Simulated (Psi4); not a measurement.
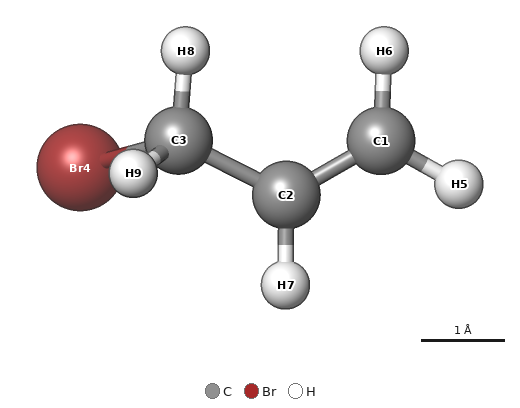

*The structure as given in the input (ball-and-stick view, seen on its broad side; atoms are numbered from 1 in the order of the input).*

## Run report: C3H5Br, single-point calculation

System: C3H5Br.
Method: SCS-MP2/aug-cc-pVDZ, RHF (Psi4 1.11).

The geometry was optimised with PBE0/pcseg-1.

Input file (job.dat):
```
memory 1600 MB

molecule geom {
  0 1
  C
  C 1 1.330409
  C 2 1.479113 1 123.70055
  Br 3 1.976146 2 110.73678 1 115.16787
  H 1 1.088741 2 121.31372 3 178.83493
  H 1 1.090973 5 117.11695 2 179.97065
  H 2 1.091915 1 120.02234 5 -0.93346
  H 3 1.092333 2 112.82339 7 176.63127
  H 3 1.092748 8 110.01412 2 126.85747
}

set basis aug-cc-pVDZ
set freeze_core true
set df_basis_scf def2-universal-jkfit

energy("scs-mp2")
```

Run on 1 thread of Intel Xeon (Granite Rapids), 12 GiB of memory available, shared host.

Command:
```bash
psi4 -n 1 job.dat job.out
```

Output:
```
Psi4 1.11 release

   => Loading Basis Set <=

    Name: AUG-CC-PVDZ
    Role: ORBITAL
    Keyword: BASIS

         ---------------------------------------------------------
                                   SCF
                              RHF Reference
                        1 Threads,   1525 MiB Core
         ---------------------------------------------------------

  ==> Geometry <==

    Molecular point group: c1
    Full point group: C1

    Geometry (in Angstrom), charge = 0, multiplicity = 1:

       Center              X                  Y                   Z               Mass
    ------------   -----------------  -----------------  -----------------  -----------------
         C           -1.093306050298     1.049131673657    -2.492706135388    12.000000000000
         C           -1.093306050298     1.049131673657    -1.162297135388    12.000000000000
         C           -1.093306050298    -0.181414605793    -0.341607717338    12.000000000000
         BR           0.579368631705    -0.327443506259     0.700499753957    78.918337600000
         H           -1.112218680479     1.979088270601    -3.058550641680     1.007825032230
         H           -1.074903592575     0.119796831643    -3.063863020750     1.007825032230
         H           -1.097127737570     1.994537133825    -0.615970971072     1.007825032230
         H           -1.148544130121    -1.091706033737    -0.942864445899     1.007825032230
         H           -1.881587083682    -0.184647581459     0.415162229065     1.007825032230

  Running in c1 symmetry.

  Rotational constants: A =      0.63416  B =      0.06575  C =      0.06372 [cm^-1]
  Rotational constants: A =  19011.78454  B =   1971.23766  C =   1910.20246 [MHz]
  Nuclear repulsion =  217.639883282816072

  Charge       = 0
  Multiplicity = 1
  Electrons    = 58
  Nalpha       = 29
  Nbeta        = 29

  ==> Algorithm <==

  SCF Algorithm Type is PK.
  DIIS enabled.
  MOM disabled.
  Fractional occupation disabled.
  Guess Type is SAD.
  Energy threshold   = 1.00e-08
  Density threshold  = 1.00e-08
  Integral threshold = 1.00e-12

  ==> Primary Basis <==

  Basis Set: AUG-CC-PVDZ
    Blend: AUG-CC-PVDZ
    Number of shells: 66
    Number of basis functions: 150
    Number of Cartesian functions: 159
    Spherical Harmonics?: true
    Max angular momentum: 2

  ==> Integral Setup <==

  Using in-core PK algorithm.
   Calculation information:
      Number of atoms:                   9
      Number of AO shells:              66
      Number of primitives:            203
      Number of atomic orbitals:       159
      Number of basis functions:       150

      Integral cutoff                 1.00e-12
      Number of threads:                 1

  Performing in-core PK
  Using 128266950 doubles for integral storage.
  We computed 2413655 shell quartets total.
  Whereas there are 2445366 unique shell quartets.

  ==> DiskJK: Disk-Based J/K Matrices <==

    J tasked:                  Yes
    K tasked:                  Yes
    wK tasked:                  No
    Memory [MiB]:             1144
    Schwarz Cutoff:          1E-12

  Minimum eigenvalue in the overlap matrix is 5.2981675397E-05.
  Reciprocal condition number of the overlap matrix is 4.5609436632E-06.
    Using symmetric orthogonalization.

  ==> Pre-Iterations <==

  SCF Guess: Superposition of Atomic Densities via on-the-fly atomic UHF (no occupation information).

   -------------------------
    Irrep   Nso     Nmo
   -------------------------
     A        150     150
   -------------------------
    Total     150     150
   -------------------------

  ==> Iterations <==

                        Total Energy        Delta E     RMS |[F,P]|

   @RHF iter SAD: -2686.60097772969311   -2.68660e+03   0.00000e+00
   @RHF iter   1: -2688.72675918955520   -2.12578e+00   4.10546e-03 DIIS/ADIIS
   @RHF iter   2: -2688.87625329830007   -1.49494e-01   1.31604e-03 DIIS/ADIIS
   @RHF iter   3: -2688.89346930647935   -1.72160e-02   2.12939e-04 DIIS/ADIIS
   @RHF iter   4: -2688.89446914887367   -9.99842e-04   6.63186e-05 DIIS
   @RHF iter   5: -2688.89455073387489   -8.15850e-05   1.43221e-05 DIIS
   @RHF iter   6: -2688.89455439318590   -3.65931e-06   4.52991e-06 DIIS
   @RHF iter   7: -2688.89455494866843   -5.55483e-07   1.83004e-06 DIIS
   @RHF iter   8: -2688.89455503067757   -8.20091e-08   6.36961e-07 DIIS
   @RHF iter   9: -2688.89455504675652   -1.60790e-08   1.96056e-07 DIIS
   @RHF iter  10: -2688.89455504818670   -1.43018e-09   5.15732e-08 DIIS
   @RHF iter  11: -2688.89455504825310   -6.63931e-11   1.24491e-08 DIIS
   @RHF iter  12: -2688.89455504826083   -7.73070e-12   4.19603e-09 DIIS
  Energy and wave function converged.

  ==> Post-Iterations <==

    Orbital Energies [Eh]
    ---------------------

    Doubly Occupied:

       1A   -490.054975     2A    -65.191350     3A    -58.548154
       4A    -58.546832     5A    -58.546808     6A    -11.308366
       7A    -11.261431     8A    -11.252185     9A     -9.842557
      10A     -7.455169    11A     -7.447305    12A     -7.447160
      13A     -3.192234    14A     -3.188574    15A     -3.188412
      16A     -3.179070    17A     -3.179063    18A     -1.112403
      19A     -1.021260    20A     -0.905020    21A     -0.780298
      22A     -0.669115    23A     -0.622448    24A     -0.582041
      25A     -0.525775    26A     -0.510450    27A     -0.406812
      28A     -0.399893    29A     -0.374569

    Virtual:

      30A      0.035400    31A      0.045576    32A      0.046437
      33A      0.064268    34A      0.070149    35A      0.075692
      36A      0.095109    37A      0.120611    38A      0.130105
      39A      0.145432    40A      0.148207    41A      0.153149
      42A      0.154940    43A      0.164217    44A      0.167370
      45A      0.172394    46A      0.176367    47A      0.186844
      48A      0.200952    49A      0.213324    50A      0.233710
      51A      0.272846    52A      0.295637    53A      0.305063
      54A      0.310336    55A      0.318835    56A      0.360198
      57A      0.376034    58A      0.381880    59A      0.394739
      60A      0.409505    61A      0.420517    62A      0.433954
      63A      0.441560    64A      0.447606    65A      0.475416
      66A      0.477211    67A      0.484041    68A      0.506503
      69A      0.519011    70A      0.531622    71A      0.549240
      72A      0.565062    73A      0.583620    74A      0.590162
      75A      0.604546    76A      0.610584    77A      0.630160
      78A      0.641852    79A      0.648358    80A      0.670665
      81A      0.678373    82A      0.683745    83A      0.698796
      84A      0.730665    85A      0.758213    86A      0.764224
      87A      0.773193    88A      0.810551    89A      0.826786
      90A      0.850626    91A      0.856693    92A      0.870442
      93A      0.891758    94A      0.902810    95A      0.942064
      96A      0.970735    97A      1.021460    98A      1.041735
      99A      1.079872   100A      1.112444   101A      1.135999
     102A      1.191744   103A      1.219269   104A      1.241918
     105A      1.272860   106A      1.284137   107A      1.289626
     108A      1.295432   109A      1.335542   110A      1.353468
     111A      1.436986   112A      1.488211   113A      1.521041
     114A      1.566977   115A      1.593422   116A      1.638495
     117A      1.653222   118A      1.692453   119A      1.727507
     120A      1.765347   121A      1.797998   122A      1.851914
     123A      1.857478   124A      1.919518   125A      1.934883
     126A      1.989975   127A      2.013247   128A      2.021514
     129A      2.079890   130A      2.107146   131A      2.145813
     132A      2.166537   133A      2.182646   134A      2.226515
     135A      2.268566   136A      2.324771   137A      2.348753
     138A      2.443323   139A      2.456279   140A      2.479005
     141A      2.587120   142A      2.608474   143A      2.696669
     144A      2.772920   145A      2.819148   146A      2.909421
     147A      2.928612   148A      3.083482   149A      3.345385
     150A      3.520730

    Final Occupation by Irrep:
              A
    DOCC [    29 ]
    NA   [    29 ]
    NB   [    29 ]

  @RHF Final Energy: -2688.89455504826083

   => Energetics <=

    Nuclear Repulsion Energy =            217.6398832828160721
    One-Electron Energy =               -4171.5894262627534772
    Two-Electron Energy =                1265.0549879316765782
    Total Energy =                      -2688.8945550482603721

Computation Completed

Properties will be evaluated at   0.000000,   0.000000,   0.000000 [a0]

Properties computed using the SCF density matrix

 Multipole Moments:

 ------------------------------------------------------------------------------------
     Multipole            Electronic (a.u.)      Nuclear  (a.u.)        Total (a.u.)
 ------------------------------------------------------------------------------------

 L = 1.  Multiply by 2.5417464519 to convert [e a0] to [Debye]
 Dipole X            :         10.0604696          -10.8016519           -0.7411823
 Dipole Y            :         -5.2790694            5.4001538            0.1210844
 Dipole Z            :         12.1772580          -12.7145713           -0.5373133
 Magnitude           :                                                    0.9234275

 ------------------------------------------------------------------------------------

	total time  =         16 seconds =       0.27 minutes
 MINTS: Wrapper to libmints.

   Calculation information:
      Number of threads:                 1
      Number of atoms:                   9
      Number of AO shells:              66
      Number of SO shells:              66
      Number of primitives:            203
      Number of atomic orbitals:       159
      Number of basis functions:       150

      Number of irreps:                  1
      Integral cutoff                 1.00e-12
      Number of functions per irrep: [ 150 ]

 OEINTS: Overlap, kinetic, potential, dipole, and quadrupole integrals
         stored in file 35.

      Computing two-electron integrals...done
      Computed 61007520 non-zero two-electron integrals.
        Stored in file 33.

  Module OCC Options:
  ----------------------------------------------------------------------------
  ACTIVE                        => (empty)
  BASIS_RELATIVISTIC            => (empty)
  BENCH                         => (empty)
  CACHELEVEL                    => (empty)
  CCL_ENERGY                    => (empty)
  CC_MAXITER                    => (empty)
  CC_TYPE                       => (empty)
  CEPA_OS_SCALE                 => (empty)
  CEPA_SOS_SCALE                => (empty)
  CEPA_SS_SCALE                 => (empty)
  CEPA_TYPE                     => (empty)
  CI_TYPE                       => (empty)
  CUBEPROP_BASIS_FUNCTIONS      => (empty)
  CUBEPROP_FILEPATH             => (empty)
  CUBEPROP_ISOCONTOUR_THRESHOLD => (empty)
  CUBEPROP_ORBITALS             => (empty)
  CUBEPROP_TASKS                => (empty)
  CUBIC_BASIS_TOLERANCE         => (empty)
  CUBIC_BLOCK_MAX_POINTS        => (empty)
  CUBIC_GRID_OVERAGE            => (empty)
  CUBIC_GRID_SPACING            => (empty)
  CUTOFF                        => (empty)
  DDX                           => (empty)
  DEBUG                         => (empty)
  DERTYPE                       => (empty)
  DF_BASIS_CC                   => (empty)
  DIE_IF_NOT_CONVERGED          => (empty)
  DIIS_MAX_VECS                 => (empty)
  DIIS_MIN_VECS                 => (empty)
  DKH_ORDER                     => (empty)
  DOCC                          => (empty)
  DO_DIIS                       => (empty)
  DO_LEVEL_SHIFT                => (empty)
  DO_SCS                        => (empty)
  DO_SOS                        => (empty)
  E3_SCALE                      => (empty)
  EA_POLES                      => (empty)
  EKT_EA                        => (empty)
  EKT_IP                        => (empty)
  EP_EA_POLES                   => (empty)
  EP_IP_POLES                   => (empty)
  EP_MAXITER                    => (empty)
  EXTERNAL_POTENTIAL_SYMMETRY   => (empty)
  E_CONVERGENCE                 => 1e-06           !
  FREEZE_CORE                   => TRUE            !
  FREEZE_CORE_POLICY            => (empty)
  FROZEN_DOCC                   => (empty)
  FROZEN_UOCC                   => (empty)
  INTEGRAL_PACKAGE              => (empty)
  IP_POLES                      => (empty)
  LEVEL_SHIFT                   => (empty)
  LITERAL_CFOUR                 => (empty)
  LS_THC_BASIS_TOLERANCE        => (empty)
  LS_THC_DF                     => (empty)
  LS_THC_PRUNING_SCHEME         => (empty)
  LS_THC_RADIAL_POINTS          => (empty)
  LS_THC_SPHERICAL_POINTS       => (empty)
  LS_THC_S_EPSILON              => (empty)
  LS_THC_WEIGHTS_TOLERANCE      => (empty)
  MAT_NUM_COLUMN_PRINT          => (empty)
  MAX_MOGRAD_CONVERGENCE        => (empty)
  MAX_RADIAL_MOMENT             => (empty)
  MBIS_D_CONVERGENCE            => (empty)
  MBIS_MAXITER                  => (empty)
  MBIS_PRUNING_SCHEME           => (empty)
  MBIS_RADIAL_POINTS            => (empty)
  MBIS_SPHERICAL_POINTS         => (empty)
  MOGRAD_DAMPING                => (empty)
  MOLDEN_WITH_VIRTUAL           => (empty)
  MO_MAXITER                    => (empty)
  MO_READ                       => (empty)
  MO_STEP_MAX                   => (empty)
  MO_WRITE                      => (empty)
  MP2_OS_SCALE                  => (empty)
  MP2_SOS_SCALE                 => (empty)
  MP2_SOS_SCALE2                => (empty)
  MP2_SS_SCALE                  => (empty)
  MP2_TYPE                      => (empty)
  MP_TYPE                       => (empty)
  NAT_ORBS                      => (empty)
  NUM_FROZEN_DOCC               => (empty)
  NUM_FROZEN_UOCC               => (empty)
  NUM_GPUS                      => (empty)
  OCC_ORBS_PRINT                => (empty)
  OEPROP                        => (empty)
  OPT_METHOD                    => (empty)
  ORBITAL_OPTIMIZER_PACKAGE     => (empty)
  ORB_OPT                       => FALSE           !
  ORB_RESP_SOLVER               => (empty)
  ORTH_TYPE                     => (empty)
  OS_SCALE                      => (empty)
  PARENT_SYMMETRY               => (empty)
  PCG_BETA_TYPE                 => (empty)
  PCG_CONVERGENCE               => (empty)
  PCG_MAXITER                   => (empty)
  PCM                           => (empty)
  PE                            => (empty)
  PRINT                         => (empty)
  PRINT_NOONS                   => (empty)
  PROPERTIES                    => (empty)
  PROPERTIES_ORIGIN             => (empty)
  PUREAM                        => (empty)
  QC_MODULE                     => (empty)
  RAS1                          => (empty)
  RAS2                          => (empty)
  RAS3                          => (empty)
  RAS4                          => (empty)
  RELATIVISTIC                  => (empty)
  RELAXED                       => (empty)
  REMP_A                        => (empty)
  RESTRICTED_DOCC               => (empty)
  RESTRICTED_UOCC               => (empty)
  RMS_MOGRAD_CONVERGENCE        => (empty)
  R_CONVERGENCE                 => (empty)
  SCF_TYPE                      => (empty)
  SCREENING                     => (empty)
  SCS_TYPE                      => (empty)
  SOCC                          => (empty)
  SOS_TYPE                      => (empty)
  SPIN_SCALE_TYPE               => SCS             !
  SS_SCALE                      => (empty)
  SYMMETRIZE                    => (empty)
  TPDM_ABCD_TYPE                => (empty)
  WFN                           => (empty)
  WFN_TYPE                      => OMP2            !
  WRITER_FILE_LABEL             => (empty)
  ZORA_BASIS_TOLERANCE          => (empty)
  ZORA_NR_DEBUG                 => (empty)
  ZORA_PRUNING_SCHEME           => (empty)
  ZORA_RADIAL_POINTS            => (empty)
  ZORA_SPHERICAL_POINTS         => (empty)

 ==============================================================================
 ==============================================================================
 ==============================================================================

                             MP2

 ==============================================================================
 ==============================================================================
 ==============================================================================

	MO spaces per irreps...

	IRREP   FC    OCC   VIR  FV
	==============================
	   A    12    17   121    0
	==============================

	Memory is   1600 MB
	Cost of iabc is    384 MB
	Cost of abcd is   1632 MB
	Switching to the incore algorithm for iabc..
	Switching to the out of core algorithm for abcd..

	Computing MP2 energy using SCF MOs (Canonical MP2)...
	==============================================================================
	Nuclear Repulsion Energy (a.u.)    :   217.63988328281607
	SCF Energy (a.u.)                  : -2688.89455504826083
	REF Energy (a.u.)                  : -2688.89455504826083
	Alpha-Alpha Contribution (a.u.)    :    -0.07103550337841
	Alpha-Beta Contribution (a.u.)     :    -0.42545513899846
	Beta-Beta Contribution (a.u.)      :    -0.07103550337841
	Scaled_SS Correlation Energy (a.u.):    -0.04735700225227
	Scaled_OS Correlation Energy (a.u.):    -0.51054616679816
	SCS-MP2 Total Energy (a.u.)        : -2689.45245821731123
	SOS-MP2 Total Energy (a.u.)        : -2689.40510121505895
	SCSN-MP2 Total Energy (a.u.)       : -2689.14460002015267
	SCS-MP2-VDW Total Energy (a.u.)    : -2689.51017312955673
	SOS-PI-MP2 Total Energy (a.u.)     : -2689.49019224285848
	MP2 Correlation Energy (a.u.)      :    -0.56752614575528
	MP2 Total Energy (a.u.)            : -2689.46208119401626
	==============================================================================

	total time  =          6 seconds =       0.10 minutes

    Psi4 run time: 0:00:35.57
```

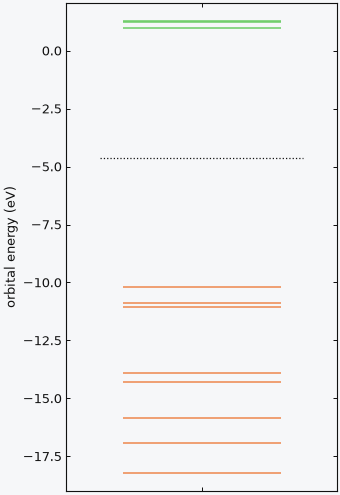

*Orbital energies near the frontier (SCF reference); the dotted line parts filled from empty levels, and levels within 0.02 eV of each other stand side by side.*

Highest filled −10.19 eV, lowest empty 0.96 eV, 11.15 eV apart.

Key numbers:

| quantity | value |
| --- | --- |
| outcome | converged |
| total energy | −2689.452458 hartree |
| SCF energy | −2688.894555 hartree |
| MP2 energy | −2689.462081 hartree |
| correlation energy | −0.557903 hartree |
| basis functions | 150 |
| HOMO of the SCF reference | −10.19 eV |
| LUMO of the SCF reference | 0.96 eV |
| wall time | 37 s |
| peak memory | 1.3 GiB |
